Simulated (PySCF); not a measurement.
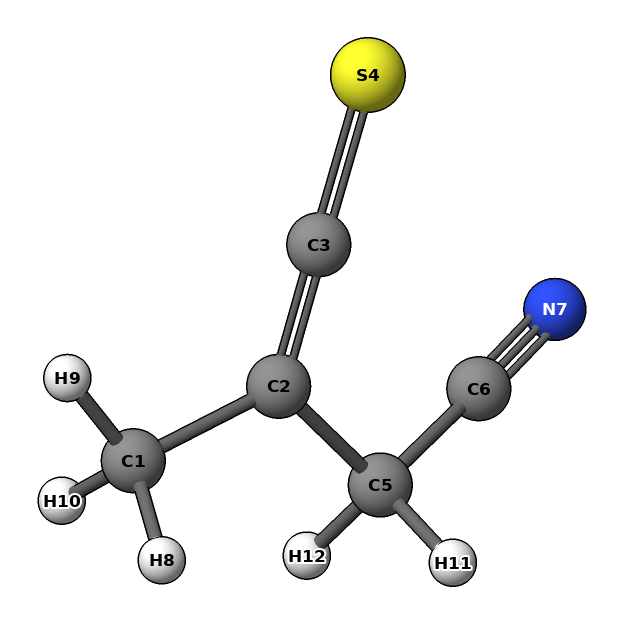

The questions are on isotropic NMR shieldings of the C atoms. Geometry: an image of a reaction path computed with GFN2-xTB, not a minimum. Level of theory: GIAO PBE0/pcSseg-1 NMR shielding, non-relativistic, gas phase (PySCF 2.14.0).

> Which C atom is the most shielded (lowest chemical shift)?

C1 (170.4 ppm).

> Which C atom is the least shielded (highest chemical shift)?

C3 (−88.1 ppm).

> How wide is the range of C shifts?

258.5 ppm.

List the isotropic NMR shieldings of the C atoms.

```json
{"atom": "C1", "σ (ppm)": "170.4"}
{"atom": "C2", "σ (ppm)": "110.1"}
{"atom": "C3", "σ (ppm)": "−88.1"}
{"atom": "C5", "σ (ppm)": "168.0"}
{"atom": "C6", "σ (ppm)": "66.9"}
```

The PBE0/pcSseg-1 NMR shielding run behind this (12 atoms in its input) took 23 s (wall time) on one thread (processor not recorded).
